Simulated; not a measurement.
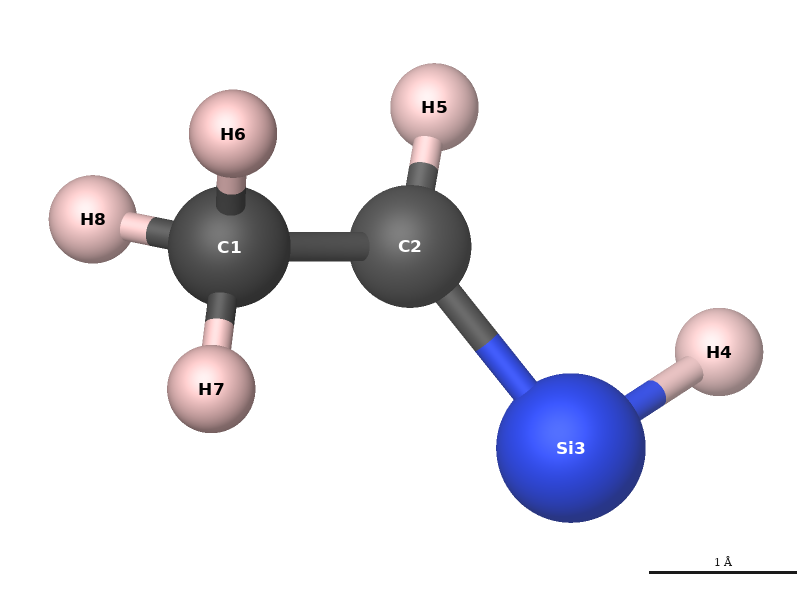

Orthographic view with a scale bar. The species has charge −1 and is a spin singlet. Computed geometry: PBE0-D4/def2-TZVPD optimisation. No frequency run is at hand to confirm it as a minimum.

Give an XYZ file in the frame of the picture: x to the right, y up, z towards the viewer, origin at the mean of the atomic positions.

```xyz
8
C2H5Si
C   -0.91   0.14   0.57
C    0.32   0.15  -0.29
Si   1.42  -1.23  -0.47
H    2.43  -0.57  -1.45
H    0.49   1.09  -0.81
H   -0.88   0.91   1.36
H   -1.03  -0.82   1.08
H   -1.84   0.33   0.01
```

Cost: the PBE0-D4/def2-TZVPD run behind this (8 atoms in its input) took 17 s of wall time on 2 threads of Arm Neoverse V1. The host was shared, so the time is rough. The program was a development build.
